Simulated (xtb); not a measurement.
**C₃H₇NPSi (charge +1): molecular dynamics (part 1 of 2)**

The run: molecular dynamics of C₃H₇NPSi, charge +1. Method and program: GFN2-xTB (xtb 6.7.1 later snapshot).

The geometry was optimised with GFN2-xTB.

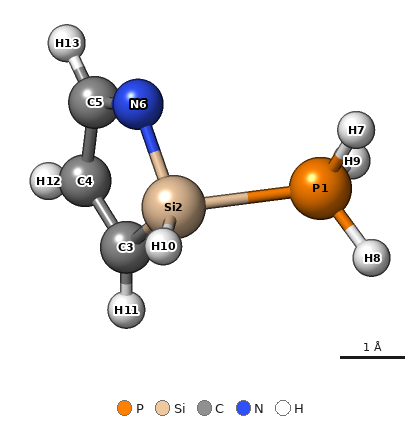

Figure 1. The structure as given in the input (ball-and-stick view, seen at a tilt; atoms are numbered from 1 in the order of the input).

Summary:

```json
{"quantity": "outcome", "value": "finished"}
{"quantity": "trajectory", "value": "10 frames kept, 180 fs"}
{"quantity": "electrons treated", "value": "32"}
{"quantity": "potential energy (first step)", "value": "−16.680253 hartree"}
{"quantity": "dispersion energy (first step)", "value": "−0.009127 hartree"}
{"quantity": "basis functions (first step)", "value": "43"}
{"quantity": "hardware", "value": "1 thread of Arm Neoverse V2, 24 GiB of memory available, shared host"}
{"quantity": "wall time", "value": "4.2 s"}
{"quantity": "peak memory", "value": "0.074 GiB"}
```

Remarks:

Settings noted for this run: method = gfn2-xtb; task = md; geo = {"prev": "A"}; x = {"md_temperature": 300, "md_time": 0.2, "time_step": 0.25, "md_dump": 20, "hydrogen_mass": 1, "shake": 0, "nvt": "false"}. So short a trajectory is not equilibrated.

Input file (coord):
```
$coord
      1.076690356767      2.154231090290      3.443440047032  p
     -0.792097602398     -1.232233714085      1.289662491012  si
      1.295407258431     -2.230103594193     -1.459926814841  c
      0.118126780050     -1.383411804055     -3.538568860145  c
     -2.172221282996      0.084489655032     -2.992211242994  c
     -2.859363496432      0.380099512707     -0.694190891881  n
     -0.579371132549      3.681658922302      4.741511819299  h
      2.789934958614      1.578620512729      5.315005903600  h
      2.410156699348      3.927020962324      2.081457737230  h
     -1.746125836415     -2.883759860701      3.249478557600  h
      2.991927784075     -3.345930179001     -1.490238021880  h
      0.735462510443     -1.674637497121     -5.456546390334  h
     -3.268508099675      0.943993788296     -4.488874333697  h
$end
```

File .CHRG:
```
1
```

File .UHF:
```
0
```

File xtb.inp:
```
$md
   temp=300
   time=0.2
   step=0.25
   dump=20
   hmass=1
   shake=0
   nvt=false
$end
```

Launched with:
```bash
xtb --md --input xtb.inp --gfn 2 -- coord > run.log 2> xtb.err
```

What the program printed:
```
* xtb version 6.7.1
   ID    Z sym.   atoms
    1   15 p      1
    2   14 si     2
    3    6 c      3-5
    4    7 n      6
    5    1 h      7-13

           -------------------------------------------------
          |                Calculation Setup                |
           -------------------------------------------------

          program call               : xtb --md --input xtb.inp --gfn 2 -- coord
          coordinate file            : coord
          omp threads                :                     1

molecular fragmentation (1/2 indicates fragments):
1111111112112
# atoms in fragment 1/2:    11     2
 fragment masses (1/2) :      114.14        2.02
CMA distance (Bohr)    :   2.639
constraining FC (au)   :  0.0500

           -------------------------------------------------
          |                 G F N 2 - x T B                 |
           -------------------------------------------------

      * Hamiltonian:
        H0-scaling (s, p, d)           1.850000    2.230000    2.230000
        zeta-weighting                 0.500000
      * Dispersion:
        s8                             2.700000
        a1                             0.520000
        a2                             5.000000
        s9                             5.000000
      * Repulsion:
        kExp                           1.500000    1.000000
        rExp                           1.000000
      * Coulomb:
        alpha                          2.000000
        third order                    shell-resolved
        anisotropic                    true
        a3                             3.000000
        a5                             4.000000
        cn-shift                       1.200000
        cn-exp                         4.000000
        max-rad                        5.000000

          ...................................................
          :                      SETUP                      :
          :.................................................:
          :  # basis functions                  43          :
          :  # atomic orbitals                  41          :
          :  # shells                           21          :
          :  # electrons                        32          :
          :  max. iterations                   250          :
          :  Hamiltonian                  GFN2-xTB          :
          :  restarted?                      false          :
          :  GBSA solvation                  false          :
          :  PC potential                    false          :
          :  electronic temp.          300.0000000     K    :
          :  accuracy                    1.0000000          :
          :  -> integral cutoff          0.2500000E+02      :
          :  -> integral neglect         0.1000000E-07      :
          :  -> SCF convergence          0.1000000E-05 Eh   :
          :  -> wf. convergence          0.1000000E-03 e    :
          :  Broyden damping             0.4000000          :
          :  net charge                          1          :
          :  unpaired electrons                  0          :
          ...................................................

 iter      E             dE          RMSdq      gap      omega  full diag
   1    -16.8207313 -0.168207E+02  0.600E+00    2.09       0.0  T
   2    -16.8765697 -0.558384E-01  0.371E+00    2.32       1.0  T
   3    -16.8802187 -0.364902E-02  0.265E+00    1.90       1.0  T
   4    -16.9115963 -0.313776E-01  0.107E+00    2.04       1.0  T
   5    -16.9123285 -0.732180E-03  0.645E-01    1.98       1.0  T
   6    -16.9121553  0.173165E-03  0.325E-01    2.00       1.0  T
   7    -16.9127710 -0.615707E-03  0.187E-01    2.02       1.0  T
   8    -16.9128301 -0.590415E-04  0.104E-01    2.01       1.0  T
   9    -16.9128997 -0.696271E-04  0.314E-02    2.02       1.0  T
  10    -16.9129037 -0.397030E-05  0.179E-02    2.02       1.5  T
  11    -16.9129047 -0.101514E-05  0.830E-03    2.02       3.3  T
  12    -16.9129048 -0.823991E-07  0.220E-03    2.02      12.6  T
  13    -16.9129048 -0.404548E-09  0.997E-04    2.02      27.8  T
  14    -16.9129048 -0.431678E-08  0.279E-04    2.02      99.6  T

   *** convergence criteria satisfied after 14 iterations ***

         #    Occupation            Energy/Eh            Energy/eV
      -------------------------------------------------------------
         1        2.0000           -0.9447898             -25.7090
       ...           ...                  ...                  ...
        10        2.0000           -0.6507595             -17.7081
        11        2.0000           -0.6334471             -17.2370
        12        2.0000           -0.6158303             -16.7576
        13        2.0000           -0.6150204             -16.7356
        14        2.0000           -0.5840820             -15.8937
        15        2.0000           -0.5791549             -15.7596
        16        2.0000           -0.5409221             -14.7192 (HOMO)
        17                         -0.4667184             -12.7001 (LUMO)
        18                         -0.4031128             -10.9693
        19                         -0.3927467             -10.6872
        20                         -0.3675274             -10.0009
        21                         -0.3600176              -9.7966
       ...                                ...                  ...
        41                          1.0071383              27.4056
      -------------------------------------------------------------
                  HL-Gap            0.0742037 Eh            2.0192 eV
             Fermi-level           -0.5038202 Eh          -13.7096 eV

 SCC (total)                   0 d,  0 h,  0 min,  0.007 sec
 SCC setup                      ...        0 min,  0.000 sec (  0.873%)
 Dispersion                     ...        0 min,  0.000 sec (  0.640%)
 classical contributions        ...        0 min,  0.000 sec (  0.103%)
 integral evaluation            ...        0 min,  0.001 sec ( 12.965%)
 iterations                     ...        0 min,  0.004 sec ( 59.748%)
 molecular gradient             ...        0 min,  0.002 sec ( 24.785%)
 printout                       ...        0 min,  0.000 sec (  0.742%)

         :::::::::::::::::::::::::::::::::::::::::::::::::::::
         ::                     SUMMARY                     ::
         :::::::::::::::::::::::::::::::::::::::::::::::::::::
         :: total energy             -16.680252727571 Eh    ::
         :: gradient norm              0.000029838974 Eh/a0 ::
         :: HOMO-LUMO gap              2.019185460294 eV    ::
         ::.................................................::
         :: SCC energy               -16.912878962848 Eh    ::
         :: -> isotropic ES            0.115138727759 Eh    ::
         :: -> anisotropic ES         -0.006056842628 Eh    ::
         :: -> anisotropic XC          0.012806025004 Eh    ::
         :: -> dispersion             -0.009126588654 Eh    ::
         :: repulsion energy           0.232626235278 Eh    ::
         :: add. restraining           0.000000000000 Eh    ::
         :: total charge               1.000000000000 e     ::
         :::::::::::::::::::::::::::::::::::::::::::::::::::::

           -------------------------------------------------
          |                Property Printout                |
           -------------------------------------------------

    * Orbital Energies and Occupations

         #    Occupation            Energy/Eh            Energy/eV
      -------------------------------------------------------------
         1        2.0000           -0.9447898             -25.7090
       ...           ...                  ...                  ...
         4        2.0000           -0.7750652             -21.0906
         5        2.0000           -0.7214808             -19.6325
         6        2.0000           -0.6916419             -18.8205
         7        2.0000           -0.6738131             -18.3354
         8        2.0000           -0.6721054             -18.2889
         9        2.0000           -0.6693977             -18.2152
        10        2.0000           -0.6507595             -17.7081
        11        2.0000           -0.6334471             -17.2370
        12        2.0000           -0.6158303             -16.7576
        13        2.0000           -0.6150204             -16.7356
        14        2.0000           -0.5840820             -15.8937
        15        2.0000           -0.5791549             -15.7596
        16        2.0000           -0.5409221             -14.7192 (HOMO)
        17                         -0.4667184             -12.7001 (LUMO)
        18                         -0.4031128             -10.9693
        19                         -0.3927467             -10.6872
        20                         -0.3675274             -10.0009
        21                         -0.3600176              -9.7966
        22                         -0.3337680              -9.0823
        23                         -0.2994596              -8.1487
        24                         -0.2819639              -7.6726
        25                         -0.2186565              -5.9499
        26                         -0.2033147              -5.5325
        27                         -0.1569494              -4.2708
       ...                                ...                  ...
        41                          1.0071383              27.4056
      -------------------------------------------------------------
                  HL-Gap            0.0742037 Eh            2.0192 eV
             Fermi-level           -0.5038202 Eh          -13.7096 eV
```
